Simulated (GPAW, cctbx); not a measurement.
# TaRu: deformation density and structure factors from DFT

Question: by how much does bonding change the X-ray structure factors of TaRu, how firmly does DFT give the change, and what does a routine refinement make of it?

The structure was built from the caesium chloride structure type, with a starting volume within about 10 % of a database entry's, and then relaxed; it need not be the stable form. All numbers below are calculated.

### 1. Find the equilibrium geometry

The density hangs on the geometry, so cell and atoms are relaxed first, with the symmetry held. The cutoff is set higher than for the density because stress converges slowly with plane waves.

Settings: GPAW 26.7.0, PBE, 570 eV, 6×6×6 k-points, Fermi–Dirac width 0.1 eV, BFGS to 0.03 eV/Å.

```text
cell
1.0
     3.092541244    0.000000000    0.000000000
     0.000000000    3.092541244    0.000000000
     0.000000000    0.000000000    3.092541244
Ta Ru
1 1
Direct
0.000000000 0.000000000 0.000000000
0.500000000 0.500000000 0.500000000
```

```console
$ OMP_NUM_THREADS=1 mpirun -n 4 gpaw python run.py > gpaw.log
```

```text
BFGS:    0      -19.751497        2.170764
BFGS:    1      -19.892399        0.844334
BFGS:    2      -19.920385        0.071398
BFGS:    3      -19.920680        0.002050
cell  3.1749 3.1749 3.1749  90.00 90.00 90.00
volume 32.003 A^3, largest force 0.000 eV/A, largest stress 0.02 GPa
```

After 3 steps the volume has changed by +8.2 % and the energy by -0.169 eV; the largest stress left is 0.02 GPa. It took 11 s on 4 cores of Arm Neoverse V2 (shared host), peak memory 0.71 GiB.

Relaxed structure: Pm-3m (no. 221), a = 3.1749 Å, b = 3.1749 Å, c = 3.1749 Å, α = 90.00°, β = 90.00°, γ = 90.00°.

```csv
atom,mult.,x,y,z
Ta1,1,0,0,0
Ru1,1,1/2,1/2,1/2
```

### 2. The all-electron density

X-rays see the whole electron density, so the PAW density is rebuilt with its core regions. Subtracting spherical free atoms from the same code cancels the cores and leaves the deformation density Δρ, the part due to bonding.

Settings: PBE, 450 eV, 7×7×7 k-points, Fermi–Dirac width 0.1 eV; primitive cell of 2 atoms.

```console
$ OMP_NUM_THREADS=1 mpirun -n 4 gpaw python run.py > gpaw.log
```

```text
|iter:   1|       0s |  -21.141496 | +0.16 |       |
|iter:   2|       0s |  -20.653379 | -2.21 | -1.08 |
|iter:   3|       0s |  -20.018059 | -1.69 | -1.16 |
...
|iter:   7|       1s |  -19.863523c| -4.94 | -2.89 |
|iter:   8|       1s |  -19.863527c| -7.24 | -3.89 |
|iter:   9|       1s |  -19.863528c| -7.48c| -4.32c|
```

```text
grid (32, 32, 32)  electrons 117.000  moved by bonding 0.641 e
deformation density beyond 0.5 A of the nuclei: max 0.055, min -0.398 e/A^3
atom        x       y       z   Voronoi charge  moment
Ta1    0.0000  0.0000  0.0000      0.098       0.00
Ru2    0.5000  0.5000  0.5000     -0.098       0.00
mean inner potential of superposed free atoms 32.938 V
total magnetic moment 0.000 muB
```

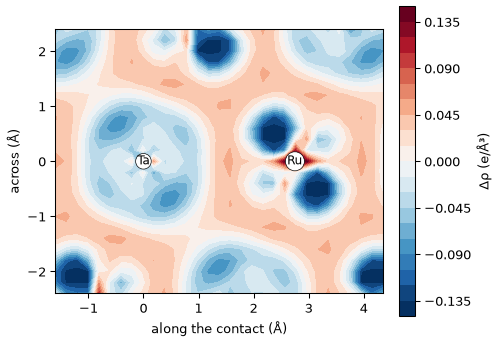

Deformation density in a plane through the shortest contact of the Ta atom at the origin; red gains electrons, blue loses them.

Ru gains most (-0.10 e) and Ta loses most (+0.10 e), as electronegativity suggests. Along the shortest contact from the Ta atom at the map's origin, Ta–Ru at 2.75 Å, Δρ is +0.04 e/Å³ at the midpoint; the highest value on the line, +0.05, lies at the edge of the range, 0.5 Å from Ru, and is an atomic rather than a bond feature: little piles up between the atoms, as is usual in a metallic crystal, which this run finds. At the midpoints of other shortest contacts it is +0.01 (Ta–Ta, 3.17 Å) and +0.04 (Ru–Ru, 3.17 Å) e/Å³. Point values carry grid noise of about 0.01 e/Å³. The run needed 9 iterations, 4.7 s.

### 3. Structure factors

The Fourier components of Δρ, added to those of the free atoms, give the static X-ray structure factors; the Mott–Bethe relation turns them into the Fourier components V of the potential that fast electrons feel.

```text
static structure factors of the conventional cell: F in electrons, V (Mott-Bethe) in volts
   h  k  l      d  |F| table  |F| free   |F| DFT   change   |V| free  |V| DFT  change %
   0  1  0  3.1749    27.135    27.159    27.161    0.002     2.658    2.655     -0.1
   0  1  1  2.2450    93.898    93.763    93.428   -0.335    16.774   17.015      1.4
   1  1  1  1.8330    25.478    25.366    25.477    0.110     1.749    1.695     -3.0
   0  2  0  1.5874    83.022    82.918    82.791   -0.127    12.301   12.347      0.4
   0  2  1  1.4199    23.848    23.736    23.806    0.070     1.520    1.500     -1.3
   1  2  1  1.2961    75.591    75.568    75.677    0.109     9.969    9.943     -0.3
   0  2  2  1.1225    70.077    70.084    70.181    0.097     8.466    8.449     -0.2
   1  2  2  1.0583    20.928    20.842    20.775   -0.066     1.309    1.319      0.8
   0  3  0  1.0583    20.928    20.842    20.901    0.060     1.309    1.299     -0.7
   0  3  1  1.0040    65.781    65.771    65.731   -0.040     7.396    7.402      0.1
   1  3  1  0.9573    19.699    19.612    19.600   -0.012     1.232    1.234      0.1
   2  2  2  0.9165    62.294    62.245    62.323    0.078     6.587    6.578     -0.1
```

The largest X-ray change is -0.34 e on 011, 0.4 % of |F|. For electrons V goes as (Z − F)/g², so a change of F counts against Z − F, which is small at low angle and wherever the atoms' terms cancel: |V| of 111 moves by -3.0 % (1.75 to 1.70 V) against +0.4 % in |F|. The tabulated Hartree–Fock atoms differ from the free DFT atoms by up to 0.13 e, so the choice of reference atom matters too.

### 4. The functional ladder

The same geometry is run with other functionals, to see whether the bonding signal is larger than the spread between approximations. Free atoms are LDA for LDA and PBE otherwise; meta-GGAs and hybrids keep PBE cores. Any other changed setting is in the row's label.

```
                run  ΔF 011 (e)  ΔF 020 (e)  ΔF 111 (e)  q(Ru) (e)  moved (e)   time
                PBE      -0.335      -0.127      +0.110     -0.098      0.641  4.7 s
                LDA      -0.325      -0.143      +0.110     -0.097      0.614  4.5 s
             revPBE      -0.332      -0.122      +0.110     -0.102      0.643  4.6 s
             r2SCAN      -0.332      -0.117      +0.124     -0.116      0.666  6.6 s
         PBE 300 eV      -0.342      -0.129      +0.114     -0.095      0.659  4.2 s
         PBE 650 eV      -0.335      -0.127      +0.111     -0.098      0.634    6 s
          PBE 3×3×3      -0.344      -0.137      +0.122     -0.107      0.662    4 s
PBE 1×1×1 (unsound)      -0.142      -0.049      -0.062     -0.023      0.530  3.6 s
```

At the base's settings ΔF(011) spans -0.335 to -0.325 e, a spread of 3 % of the PBE value; over the three listed reflections the spread is at most 20 %, so sign and size hold across the functionals. The run marked unsound (k-mesh far too coarse) misses ΔF(011) by 0.193 e. Times are from shared hosts.

### 5. What a spherical-atom refinement makes of it

Routine crystallography fits spherical atoms. To see the bias, intensities are simulated from tabulated atoms plus the DFT change ΔF, so that bonding alone can misfit (1044 reflections of the full sphere, merged to the counts below, to 0.5 Å, 1.5 % proportional noise plus counting noise, assumed isotropic U as listed, Δρ smeared by the mean U) and refined with cctbx over different ranges.

| range | data | R1 | GooF | U Ta1 (true 0.0058) | U Ru1 (true 0.0071) | largest shift (Å) | Δρ max, min (e/Å³) |
| --- | --- | --- | --- | --- | --- | --- | --- |
| all data | 45 | 0.0026 | 1.15 | 0.0058 | 0.0071 | 0.0000 | 0.25, -0.55 |
| low resolution, d > 0.84 | 14 | 0.0028 | 1.42 | 0.0057 | 0.0070 | 0.0000 | 0.19, -0.19 |
| high order, d < 0.75 | 28 | 0.0020 | 0.90 | 0.0058 | 0.0070 | 0.0000 | 0.16, -0.19 |
| occupancies free, d > 0.7 | 21 | 0.0029 | 1.38 | 0.0058 | 0.0069 | 0.0000 | 0.23, -0.39 |

With all data GooF is 1.15, diluted by the many high-angle data; the misfit shows at low resolution; the top residual peak, near noise level, lies 1.10 Å from Ru and 1.65 Å from Ta. No U is off by more than 3 s.u. at low resolution. Symmetry fixes every coordinate, so the shifts are zero by construction. With Ta1 held at 1 and the scale free, the other occupancies refine to Ru1 0.996(0.003), within three s.u. of full.

### 6. Answer

Bonding moves 0.64 e in the primitive cell of TaRu and changes the structure factors of the conventional cell in the table above by at most 0.34 e (011, 0.4 %), and among reflections above 2 % of the strongest by up to 0.4 % (111). The shortest bond, Ta–Ru, has Δρ = +0.04 e/Å³ at its midpoint, with no localised bond charge. At the base's settings ΔF(011) spans -0.335 to -0.325 e, a spread of 3 % of the PBE value; over the three listed reflections the spread is at most 20 %, so sign and size hold across the functionals. With all data GooF is 1.15, diluted by the many high-angle data. Limits: static density, frozen cores, no spin–orbit coupling.

[Outputs are excerpts: Python notices, other lines and further rows are left out; steps that failed or that the build refused (PBEsol, TPSS) are not shown.]

[Logs are printed without paths, hosts, clocks, repeated set-up lines and the standing remarks that a program may print on its own settings, such as how far it seeks lower states.]
